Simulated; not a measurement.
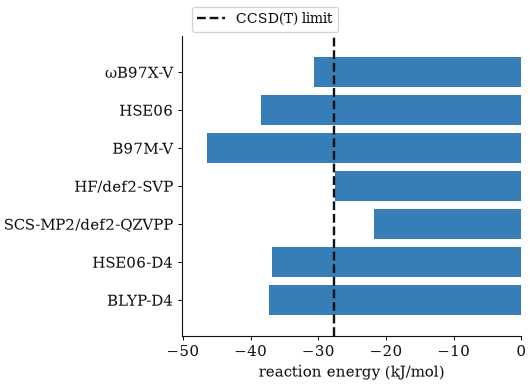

Electronic reaction energy of C₂H₈B₂ (BC(B)C) → C₂H₈B₂ (CBBC) (SMILES in brackets) at several levels (functionals in def2-TZVPP unless a basis is named), isolated molecules at PBE0-D4 triple-zeta geometries, minima by their frequencies, no zero-point or thermal terms. The line is frozen-core CCSD(T) at the basis limit (MP2 extrapolated from triple and quadruple zeta, plus CCSD(T) less MP2 in a smaller set). No dispersion term is added to HSE06. The distance of HF/def2-SVP and SCS-MP2/def2-QZVPP to the limit includes basis error.

### What do zero-point energy and temperature add?

Zero-point change 2.9 kJ/mol; at 298.15 K and 1 bar the CCSD(T) limit plus thermal terms gives an enthalpy of reaction of −23.3 and a free energy of −26.4 kJ/mol (harmonic PBE0-D4 modes, ideal gas).

### Give the values.

```
             level  kJ/mol  less CCSD(T) limit
           ωB97X-V   −30.7                −3.1
             HSE06   −38.5               −10.8
            B97M-V   −46.4               −18.8
       HF/def2-SVP   −27.6                 0.1
SCS-MP2/def2-QZVPP   −21.7                 5.9
          HSE06-D4   −36.8                −9.2
           BLYP-D4   −37.3                −9.7
     CCSD(T) limit   −27.6                 0.0
```

Note: one conformer of each flexible molecule.
